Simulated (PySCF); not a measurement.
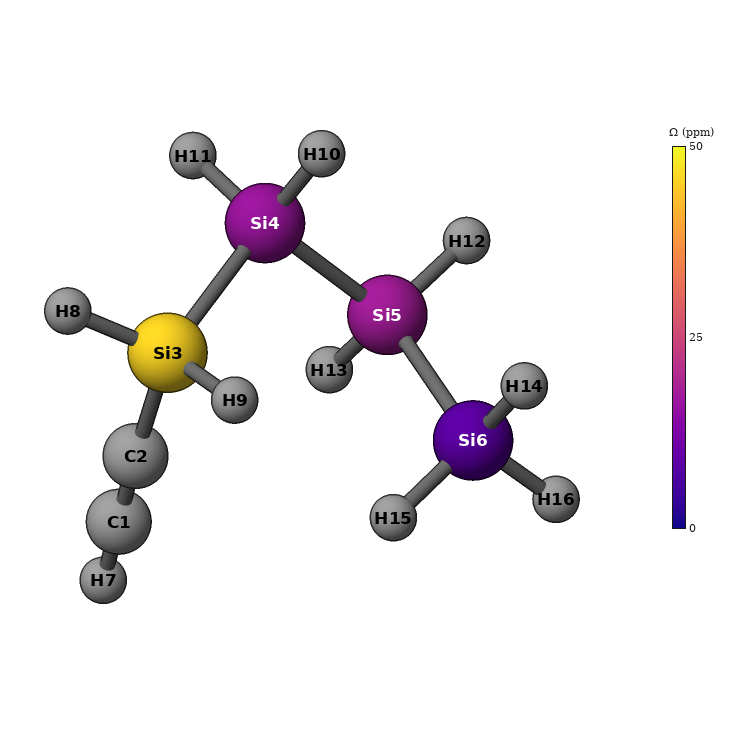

The Si atoms are coloured by the span of their shielding tensor. The geometry was computed by an optimisation with PBE0-D3(BJ)/def2-SVP. No frequency run is at hand to confirm it as a minimum. Properties computed with GIAO PBE0/6-31G NMR shielding, non-relativistic, gas phase (PySCF 2.14.0). Principal shieldings σ11 ≤ σ22 ≤ σ33, span Ω = σ33 − σ11, skew κ = 3(σiso − σ22)/Ω.

**Which Si atom has the most anisotropic shielding?**

Si3, with a span of 46 ppm.

Give the shielding tensors of the Si atoms.

```csv
atom,σ11,σ22,σ33,σiso,Ω,κ
Si3,487.3,504.9,533.1,508.5,45.9,0.23
Si4,520.7,531.3,537.4,529.8,16.7,−0.27
Si5,523.2,532.3,541.2,532.2,18.0,−0.01
Si6,521.4,526.2,529.9,525.9,8.5,−0.12
```

Shieldings and span in ppm.

The PBE0/6-31G NMR shielding run behind this (16 atoms in its input) took 18 s (wall time) on one thread (processor not recorded).
